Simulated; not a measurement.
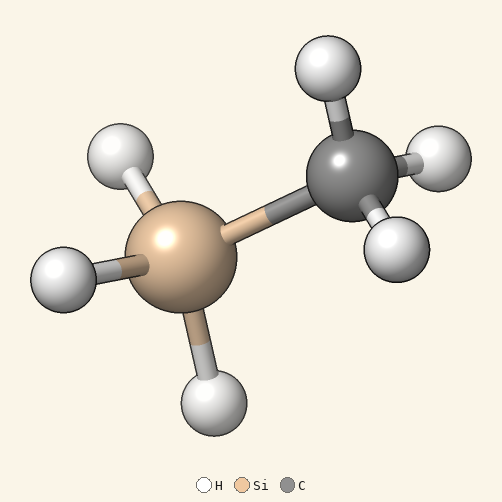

The computed structure is the end point of a PBE0-D4/def2-TZVP optimisation. Level of theory: RKS r2SCAN0-D4/def2-TZVPP.

> Give the dispersion correction at this level.

−2.7 kJ/mol.

Timing: the r2SCAN0-D4/def2-TZVPP run behind this (8 atoms in its input) took 1.1 s (wall time) on 4 threads of AMD EPYC 7R13. The host was shared, and the program was a development build.
